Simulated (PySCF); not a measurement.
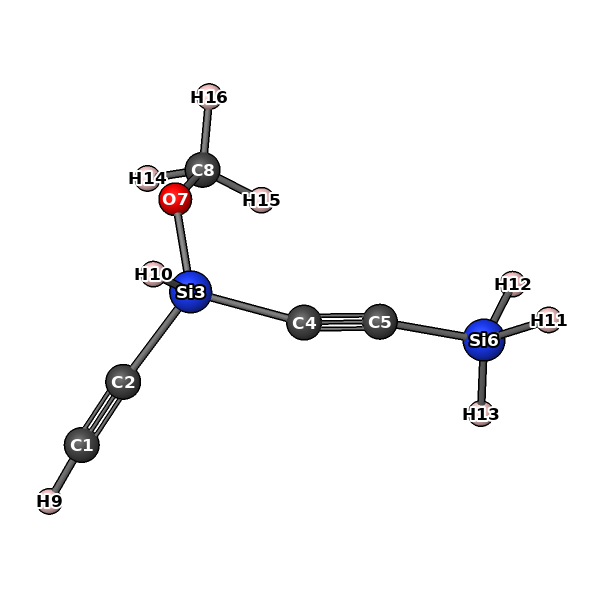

The questions are on isotropic NMR shieldings of the Si atoms. Geometry: a frame of a GFN2-xTB molecular-dynamics simulation, not a minimum. Properties computed with GIAO PBE0/pcSseg-1 NMR shielding, non-relativistic, gas phase (PySCF 2.14.0).

List the isotropic NMR shieldings of the Si atoms.

| atom | σ (ppm) |
| --- | --- |
| Si3 | 420.4 |
| Si6 | 452.8 |

The PBE0/pcSseg-1 NMR shielding run behind this (16 atoms in its input) took 26 s of wall time on one thread (processor not recorded).
